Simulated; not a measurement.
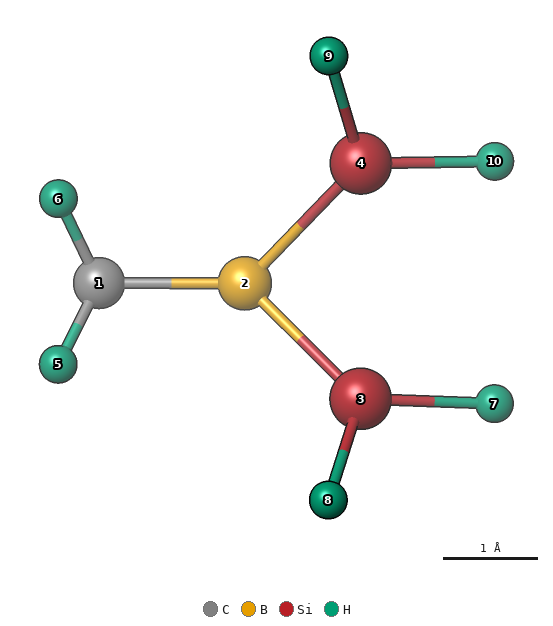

**Figure 1.** The input geometry (ball-and-stick view, seen at a tilt; atoms are numbered from 1 in the order of the input). Bond lengths as drawn: B–C 1.57 Å, B–Si 1.91 Å, C–H 1.09 Å and H–Si 1.48 to 1.49 Å.

# Run report: CH6BSi2, geometry relaxation (part 1 of 2)

System: CH6BSi2, multiplicity 2.
Method: B3LYP/def2-SVP, UKS.

Figures and captions count atoms from 1; the log counts them from 0 in places.

Log:
```
The last accepted step is kept in runs//last_step.txt (removed where the run ends without a failure and the disk answers)
Functional definition: B3LYP
  name "B3LYP"
  parameter a0 = 0.2
  parameter ax = 0.72
  parameter ac = 0.81
  exchange = (1 - a0 - ax)*slater_x + ax*b88_x + a0*exact_x
  correlation = (1 - ac)*vwn_rpa_c + ac*lyp_c
1003 factors; integrals over basis functions are off by at most 4.0e-4 eV
mean field evaluation 1: about -17546.7764 eV, gradient 4.0e1 eV
mean field evaluation 2: about -17468.6360 eV, gradient 8.9e1 eV
mean field evaluation 4: about -17556.9897 eV, gradient 6.7e0 eV
mean field evaluation 8: about -17557.4378 eV, gradient 2.2e-1 eV
mean field evaluation 16: about -17557.4391 eV, gradient 3.8e-4 eV
mean field -17557.43913558 eV, -645.2239873728 hartree, gradient 8.1e-5 eV, S^2 0.769343; 0 other end points of the search recorded, 0 dependent functions left out
the calculation of the forces begins
reference -17557.43939623 eV, -645.2239969517 hartree; 23, 22 occupied and 71, 72 virtual orbitals, 1003 factors
relax step   1: F+E_penalty+E_count = -17557.43913558 eV  Δ(F+E_penalty+E_count) = +0.000e0 eV  max|allowed force component| = 2.170e0 eV/Å  Δτ_max = 0.0000 Å  (33 SCF iters, accepted)
these checks for a lower state are left out or cut short: starts, cluster_reference, orbital_swaps, neighbouring_geometries, increment
1003 factors; integrals over basis functions are off by at most 3.9e-4 eV
mean field -17557.80959910 eV, -645.2376016561 hartree, gradient 2.6e-5 eV, S^2 0.771277; 0 other end points of the search recorded, 0 dependent functions left out
the calculation of the forces begins
reference -17557.80985872 eV, -645.2376111970 hartree; 23, 22 occupied and 71, 72 virtual orbitals, 1003 factors
relax step   2: F+E_penalty+E_count = -17557.80959910 eV  Δ(F+E_penalty+E_count) = -3.705e-1 eV  max|allowed force component| = 1.227e0 eV/Å  Δτ_max = 0.1940 Å  (35 SCF iters, accepted)
these checks for a lower state are left out or cut short: starts, cluster_reference, orbital_swaps, neighbouring_geometries, increment
1003 factors; integrals over basis functions are off by at most 4.1e-4 eV
mean field evaluation 32: about -17557.9220 eV, gradient 4.6e-3 eV
mean field -17557.92197615 eV, -645.2417314364 hartree, gradient 1.3e-5 eV, S^2 0.775718; 0 other end points of the search recorded, 0 dependent functions left out
the calculation of the forces begins
reference -17557.92223624 eV, -645.2417409948 hartree; 23, 22 occupied and 71, 72 virtual orbitals, 1003 factors
relax step   3: F+E_penalty+E_count = -17557.92197615 eV  Δ(F+E_penalty+E_count) = -1.124e-1 eV  max|allowed force component| = 5.250e-1 eV/Å  Δτ_max = 0.1999 Å  (35 SCF iters, accepted)
these checks for a lower state are left out or cut short: starts, cluster_reference, orbital_swaps, neighbouring_geometries, increment
1003 factors; integrals over basis functions are off by at most 4.3e-4 eV
mean field -17557.90261972 eV, -645.2410201009 hartree, gradient 1.7e-5 eV, S^2 0.775141; 0 other end points of the search recorded, 0 dependent functions left out
the calculation of the forces begins
reference -17557.90287967 eV, -645.2410296537 hartree; 23, 22 occupied and 71, 72 virtual orbitals, 1003 factors
relax step   4: F+E_penalty+E_count = -17557.90261972 eV  Δ(F+E_penalty+E_count) = +1.936e-2 eV  max|allowed force component| = 8.325e-1 eV/Å  Δτ_max = 0.1193 Å  (33 SCF iters, rejected (line search))
these checks for a lower state are left out or cut short: starts, cluster_reference, orbital_swaps, neighbouring_geometries, increment
1003 factors; integrals over basis functions are off by at most 4.4e-4 eV
mean field -17557.95358258 eV, -645.2428929516 hartree, gradient 2.1e-5 eV, S^2 0.775467; 0 other end points of the search recorded, 0 dependent functions left out
the calculation of the forces begins
reference -17557.95384214 eV, -645.2429024900 hartree; 23, 22 occupied and 71, 72 virtual orbitals, 1003 factors
relax step   5: F+E_penalty+E_count = -17557.95358258 eV  Δ(F+E_penalty+E_count) = -3.161e-2 eV  max|allowed force component| = 1.955e-1 eV/Å  Δτ_max = 0.0585 Å  (35 SCF iters, accepted)
these checks for a lower state are left out or cut short: starts, cluster_reference, orbital_swaps, neighbouring_geometries, increment
1003 factors; integrals over basis functions are off by at most 4.6e-4 eV
mean field -17557.96615762 eV, -645.2433550756 hartree, gradient 1.3e-5 eV, S^2 0.777209; 0 other end points of the search recorded, 0 dependent functions left out
the calculation of the forces begins
reference -17557.96641601 eV, -645.2433645714 hartree; 23, 22 occupied and 71, 72 virtual orbitals, 1003 factors
relax step   6: F+E_penalty+E_count = -17557.96615762 eV  Δ(F+E_penalty+E_count) = -1.258e-2 eV  max|allowed force component| = 1.409e-1 eV/Å  Δτ_max = 0.1000 Å  (34 SCF iters, accepted)
these checks for a lower state are left out or cut short: starts, cluster_reference, orbital_swaps, neighbouring_geometries, increment
1003 factors; integrals over basis functions are off by at most 4.9e-4 eV
mean field -17557.95917020 eV, -645.2430982927 hartree, gradient 1.7e-5 eV, S^2 0.775616; 0 other end points of the search recorded, 0 dependent functions left out
the calculation of the forces begins
reference -17557.95943133 eV, -645.2431078889 hartree; 23, 22 occupied and 71, 72 virtual orbitals, 1003 factors
relax step   7: F+E_penalty+E_count = -17557.95917020 eV  Δ(F+E_penalty+E_count) = +6.987e-3 eV  max|allowed force component| = 2.925e-1 eV/Å  Δτ_max = 0.0831 Å  (34 SCF iters, rejected (line search))
these checks for a lower state are left out or cut short: starts, cluster_reference, orbital_swaps, neighbouring_geometries, increment
1003 factors; integrals over basis functions are off by at most 4.7e-4 eV
mean field evaluation 64: about -17557.9520 eV, gradient 9.5e-1 eV
mean field -17557.96773877 eV, -645.2434131817 hartree, gradient 1.6e-5 eV, S^2 0.776863; 0 other end points of the search recorded, 0 dependent functions left out
the calculation of the forces begins
reference -17557.96799788 eV, -645.2434227038 hartree; 23, 22 occupied and 71, 72 virtual orbitals, 1003 factors
relax step   8: F+E_penalty+E_count = -17557.96773877 eV  Δ(F+E_penalty+E_count) = -1.581e-3 eV  max|allowed force component| = 3.681e-2 eV/Å  Δτ_max = 0.0275 Å  (33 SCF iters, accepted)
these checks for a lower state are left out or cut short: starts, cluster_reference, orbital_swaps, neighbouring_geometries, increment
1003 factors; integrals over basis functions are off by at most 4.7e-4 eV
mean field -17557.96776218 eV, -645.2434140421 hartree, gradient 1.3e-5 eV, S^2 0.776875; 0 other end points of the search recorded, 0 dependent functions left out
the calculation of the forces begins
reference -17557.96802132 eV, -645.2434235654 hartree; 23, 22 occupied and 71, 72 virtual orbitals, 1003 factors
relax step   9: F+E_penalty+E_count = -17557.96776218 eV  Δ(F+E_penalty+E_count) = -2.341e-5 eV  max|allowed force component| = 4.136e-2 eV/Å  Δτ_max = 0.0029 Å  (29 SCF iters, accepted)
these checks for a lower state are left out or cut short: starts, cluster_reference, orbital_swaps, neighbouring_geometries, increment
1003 factors; integrals over basis functions are off by at most 4.7e-4 eV
mean field -17557.96779749 eV, -645.2434153397 hartree, gradient 9.0e-5 eV, S^2 0.776915; 0 other end points of the search recorded, 0 dependent functions left out
the calculation of the forces begins
reference -17557.96805668 eV, -645.2434248647 hartree; 23, 22 occupied and 71, 72 virtual orbitals, 1003 factors
relax step  10: F+E_penalty+E_count = -17557.96779749 eV  Δ(F+E_penalty+E_count) = -3.531e-5 eV  max|allowed force component| = 1.027e-2 eV/Å  Δτ_max = 0.0016 Å  (25 SCF iters, accepted)
these checks for a lower state are left out or cut short: starts, cluster_reference, orbital_swaps, neighbouring_geometries, increment
1003 factors; integrals over basis functions are off by at most 4.7e-4 eV
mean field -17557.96780102 eV, -645.2434154695 hartree, gradient 2.7e-5 eV, S^2 0.776922; 0 other end points of the search recorded, 0 dependent functions left out
the calculation of the forces begins
reference -17557.96806021 eV, -645.2434249946 hartree; 23, 22 occupied and 71, 72 virtual orbitals, 1003 factors
relax step  11: F+E_penalty+E_count = -17557.96780102 eV  Δ(F+E_penalty+E_count) = -3.530e-6 eV  max|allowed force component| = 5.730e-3 eV/Å  Δτ_max = 0.0008 Å  (24 SCF iters, accepted)
1003 factors; integrals over basis functions are off by at most 4.7e-4 eV
mean field evaluation 96: about -17557.9677 eV, gradient 7.3e-2 eV
```

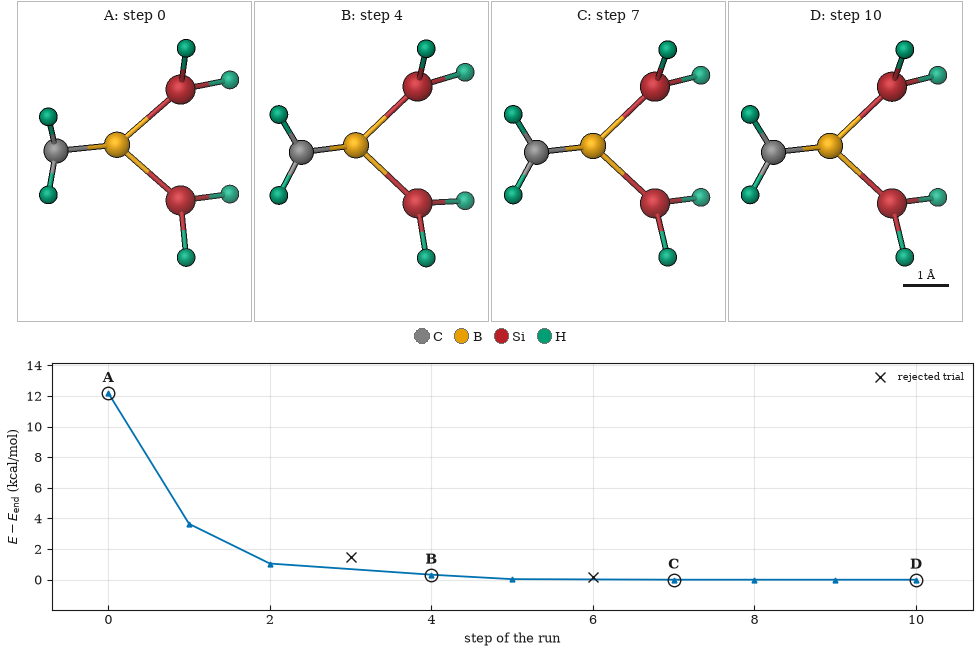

**Figure 2.** Frames of the relaxation (ball-and-stick view, seen at a tilt) above the curves, on which the letters mark them (the first geometry is step 0 here and step 1 in the log).

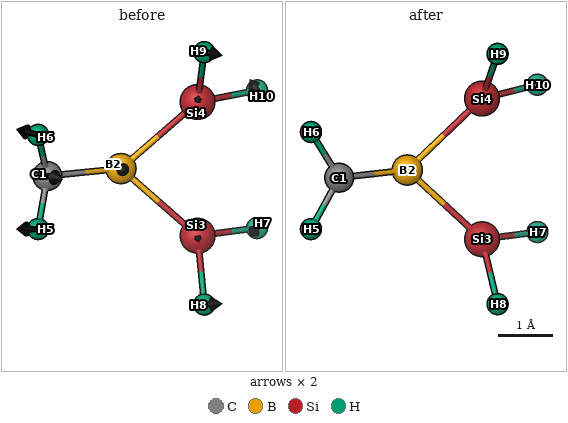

**Figure 3.** Before (left) and after (right) the relaxation, at one scale (ball-and-stick view, seen at a tilt). The black arrows give the displacements, magnified 2 times. The largest moves after the best rigid fit, 0.26 Å, are those of H5 and H6. By element the largest moves are H 0.26 Å, C 0.22 Å, B 0.15 Å, Si 0.07 Å. Distances before and after: C1–B2 1.566 → 1.490 Å, B2–Si3 1.907 → 1.928 Å, Si3–H7 1.482 → 1.489 Å, Si3–H8 1.489 → 1.493 Å. Among the angles that change: B2–C1–H5 114.1° → 123.1°, H5–C1–H6 109.2° → 113.7°, Si3–B2–Si4 83.2° → 87.3°. Over 10 geometry steps the energy falls by 12.2 kcal/mol. The largest force component goes from 2.2 to 0.0057 eV/Å. The line search rejected the trial steps at points 3, 6 (counted from 0) and went back. (Atoms are counted from 1 in the order of the input.)

```
mean field -17557.96780102 eV, -645.2434154695 hartree, gradient 2.7e-5 eV, S^2 0.776922; 1 other end points of the search recorded, 0 dependent functions left out
the calculation of the forces begins
reference -17557.96806021 eV, -645.2434249946 hartree; 23, 22 occupied and 71, 72 virtual orbitals, 1003 factors
Total energy: -17557.96806021 eV, -645.2434249946 hartree
Atom 0 at    -0.051361     1.722966     0.111127 Å, force    -0.005730     0.004575    -0.000090 eV/Å
Atom 1 at    -0.297608     0.258095    -0.003937 Å, force    -0.000672     0.002778     0.000071 eV/Å
Atom 2 at     0.020188    -1.159082     1.264137 Å, force     0.001242    -0.002345    -0.001416 eV/Å
Atom 3 at     0.222037    -0.985045    -1.383065 Å, force     0.001006    -0.002511     0.001291 eV/Å
Atom 4 at    -0.050502     2.256689     1.068995 Å, force     0.001927    -0.002632     0.004389 eV/Å
Atom 5 at     0.088821     2.376777    -0.757925 Å, force     0.002595    -0.002061    -0.004369 eV/Å
Atom 6 at    -0.589252    -2.515584     1.192065 Å, force    -0.000411     0.000384    -0.001178 eV/Å
Atom 7 at     1.006531    -1.108551     2.384391 Å, force     0.000313     0.000792     0.000043 eV/Å
Atom 8 at     1.365642    -0.798894    -2.325355 Å, force     0.000314     0.000786     0.000112 eV/Å
Atom 9 at    -0.377796    -2.333273    -1.581035 Å, force    -0.000584     0.000233     0.001146 eV/Å
Dipole moment:     0.061155    -0.048656     0.001466 e Å
```

The run behind this (10 atoms in its input) needed 90 s on one thread of Arm Neoverse V1. Command: `dft run run.yaml --threads 1 --pin off --max-ram 3480MiB --events-out events.jsonl --progress --plain --runs-dir runs`. The host was shared with other jobs. The program was a development build.
